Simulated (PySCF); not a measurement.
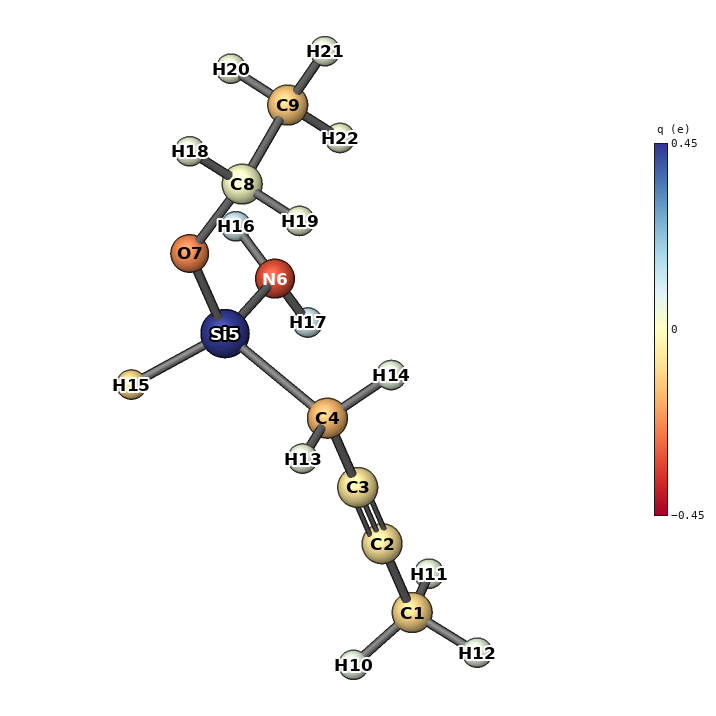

Atoms are coloured by their Hirshfeld charges. The geometry was computed by an optimisation with GFN2-xTB. No frequency run is at hand to confirm it as a minimum. Properties computed with PBE0/pcSseg-1, gas phase (PySCF 2.14.0).

Give the Hirshfeld charges atom by atom.

```json
{"atom": "C1", "value (e)": "−0.10"}
{"atom": "C2", "value (e)": "−0.07"}
{"atom": "C3", "value (e)": "−0.07"}
{"atom": "C4", "value (e)": "−0.15"}
{"atom": "Si5", "value (e)": "0.44"}
{"atom": "N6", "value (e)": "−0.31"}
{"atom": "O7", "value (e)": "−0.23"}
{"atom": "C8", "value (e)": "0.01"}
{"atom": "C9", "value (e)": "−0.13"}
{"atom": "H10", "value (e)": "0.06"}
{"atom": "H11", "value (e)": "0.06"}
{"atom": "H12", "value (e)": "0.06"}
{"atom": "H13", "value (e)": "0.05"}
{"atom": "H14", "value (e)": "0.05"}
{"atom": "H15", "value (e)": "−0.10"}
{"atom": "H16", "value (e)": "0.12"}
{"atom": "H17", "value (e)": "0.11"}
{"atom": "H18", "value (e)": "0.04"}
{"atom": "H19", "value (e)": "0.04"}
{"atom": "H20", "value (e)": "0.04"}
{"atom": "H21", "value (e)": "0.04"}
{"atom": "H22", "value (e)": "0.03"}
```

The geometry is semi-empirical. Around Si such bond lengths and angles can be off by a tenth of an ångström or more and by several degrees, and values that hang on the shape move with them.

Cost: the PBE0/pcSseg-1 NMR shielding run behind this (22 atoms in its input) took 94 s of wall time on one thread of Arm Neoverse N1, with a peak memory of 1.1 GiB. The host was shared with other jobs, which can slow a run.
